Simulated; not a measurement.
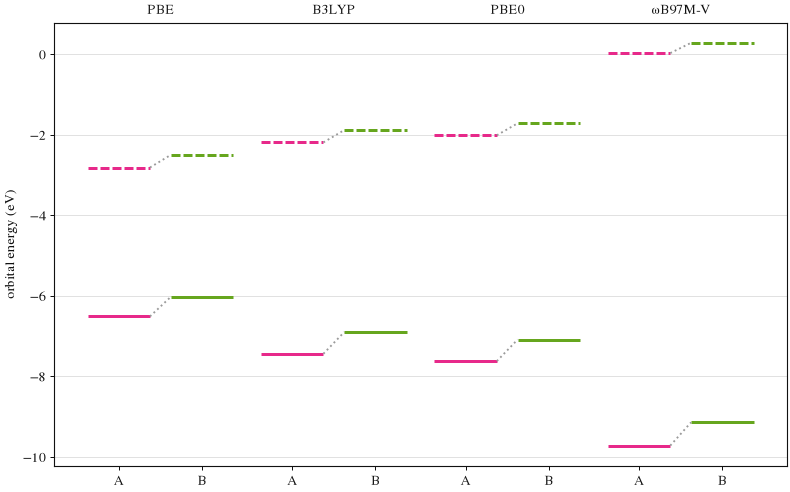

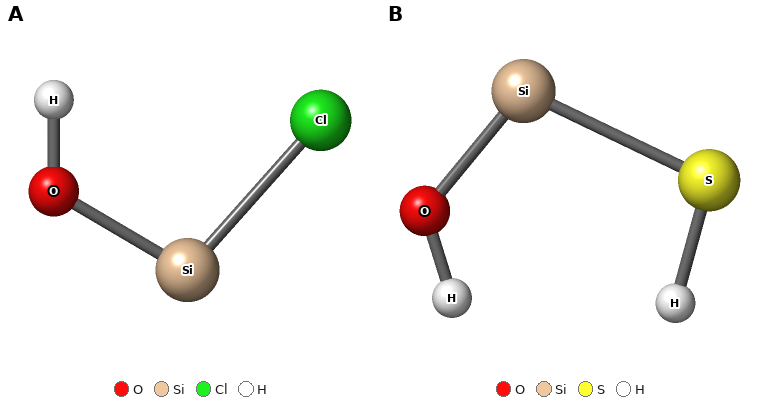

One change: A, SiHOCl (SMILES O[Si]Cl), becomes B, SiH₂SO (SMILES O[Si]S). Cl on Si is replaced by SH. HOMO (solid) and LUMO (dashed) computed in def2-TZVPP at PBE0-D4/def2-TZVP geometries, both minima by their frequencies, gas phase. Empty levels above zero depend strongly on the basis.

> What does the change do to HOMO and LUMO?

PBE: the HOMO rises by 0.49 eV, the LUMO rises by 0.31 eV, and the separation goes from 3.70 to 3.53 eV. B3LYP: the HOMO rises by 0.54 eV, the LUMO rises by 0.31 eV, and the separation goes from 5.25 to 5.02 eV. PBE0: the HOMO rises by 0.54 eV, the LUMO rises by 0.30 eV, and the separation goes from 5.61 to 5.37 eV. ωB97M-V: the HOMO rises by 0.58 eV, the LUMO rises by 0.26 eV, and the separation goes from 9.75 to 9.43 eV.

> Do the functionals agree on the effect?

They agree on the direction for both levels; the HOMO shift lies between 0.49 and 0.58 eV and the LUMO shift between 0.26 and 0.31 eV, while the separations themselves differ by up to 6.1 eV between functionals.
